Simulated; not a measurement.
BrF₂HOZr (SMILES [OH][Zr]([F])([F])[Br])

The calculation's input:

```
crystal:
  periodic: [false, false, false]
  atoms:
    - {symbol: O, position_ang: [-0.916612, 0.999419, 0.484518]}
    - {symbol: Zr, position_ang: [0.296260, -0.350706, -0.039302]}
    - {symbol: F, position_ang: [1.949526, -0.080423, 0.846661]}
    - {symbol: F, position_ang: [-0.395055, -2.040336, 0.469128]}
    - {symbol: Br, position_ang: [0.638955, -0.281342, -2.527405]}
    - {symbol: H, position_ang: [-1.531073, 1.689390, 0.720201]}
basis:
  gaussian: {orbitals: def2-TZVPP}
hamiltonian: {xc: pbe0, dispersion: d4}
output: {orbitals: {seedname: orbitals}}
```

Command:

```sh
dft run in.yaml --threads 4 --pin off --events-out ev --progress --plain --max-ram 10444MiB
```

Geometry: PBE0-D4/def2-TZVP; core potentials replace the inner electrons of Zr.

All numbers below come from RKS PBE0-D4/def2-TZVPP.

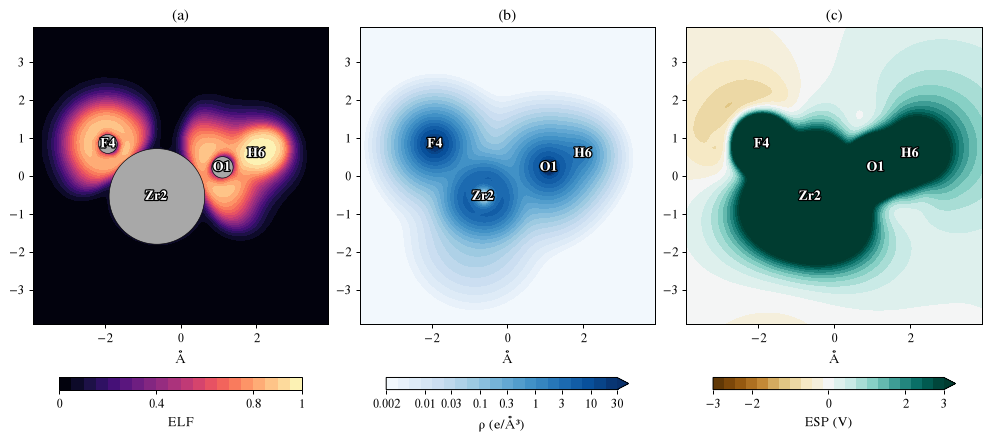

Figure 1. (a) electron localisation function; (b) electron density; (c) electrostatic potential on the plane of atoms O1, Zr2 and F4. Grey discs cover the atomic cores in the ELF map.

Q: Describe what can be read from this map.

A: The section cuts through O, Zr, F and H sites.
Zr–O (1.89 Å): the density is about 0.99 e/Å³ at the midpoint; the ELF peaks at about 0.80 in the valence shell of O, 0.5 Å from its nucleus, and drops to about 0.20 between the two atoms.
Zr–F (1.90 Å): the density is about 0.99 e/Å³ at the midpoint; the ELF peaks at about 0.85 in the valence shell of F, 0.5 Å from its nucleus, and drops to about 0.25 between the two atoms.
O–H (0.95 Å): the density is about 3.9 e/Å³ at the midpoint; the ELF climbs to about 1 towards the hydrogen, as it does in any bond to H: a covalent bond by its length.
In this plane, outside the dense part of the molecule, the potential is most negative (−1.0 V) near F4.

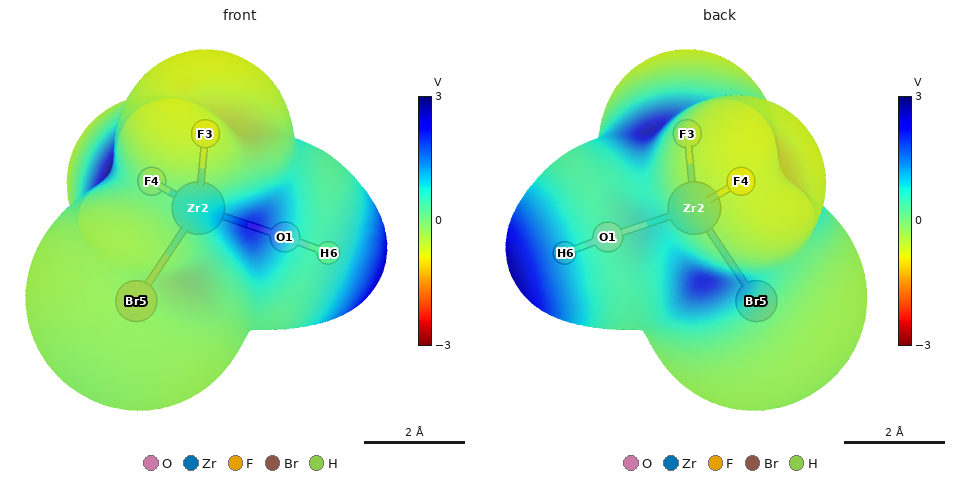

Figure 2. The electrostatic potential painted on the density surface at 0.001 e/bohr³, seen from the front and from behind; the colour scale runs from red (negative) to blue (positive).

Q: Which sites attract a positive test charge, and which a negative one?

A: A positive charge is drawn to the negative regions and a negative charge to the positive ones. The most negative region (about −0.9 V, or −21 kcal/mol for a unit charge) lies over F3 and F4, the most positive (about +2.7 V, or +62 kcal/mol for a unit charge) over Zr2 and H6.

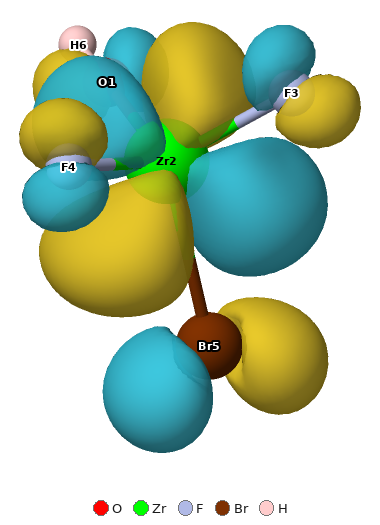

Figure 3. The LUMO at ±0.08 Å⁻³ᐟ² (yellow and cyan are the two phases), seen at an oblique angle.

Q: Describe this orbital and give its energy.

A: By Hirshfeld shares it lies mainly on Zr2 (about 70 %) and Br5 (about 15 %). Its energy is −1.30 eV.

Run time: a run of the PBE0-D4/def2-TZVPP single point behind this (6 atoms in its input) took 2 s (wall time) on 4 threads of Intel Xeon Platinum 8488C. The host was shared, so the time is rough. The program was a development build.
